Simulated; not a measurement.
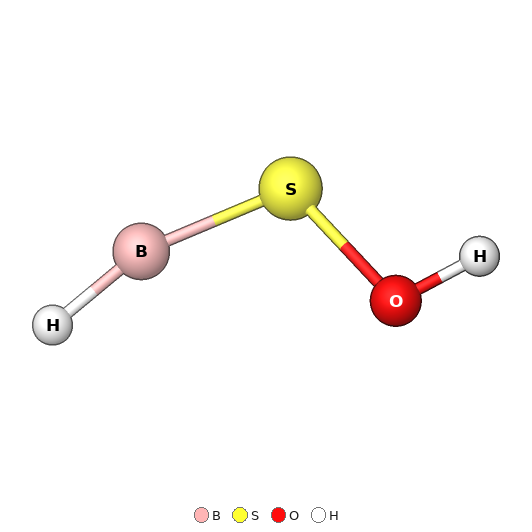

The species is neutral and a spin doublet. The geometry was computed by an optimisation with PBE0-D4/def2-TZVP. No frequency run is at hand to confirm it as a minimum. Properties computed with UKS PBE0-D4/def2-TZVP.

Estimate the ⟨S²⟩ of the determinant.

0.757.

What is the dipole moment?

0.88 D.

Time and hardware: a run of the PBE0-D4/def2-TZVP relaxation behind this (5 atoms in its input) needed 2.7 min on 2 threads of Intel Xeon at 2.5 GHz. The host was shared, and the program was a development build.
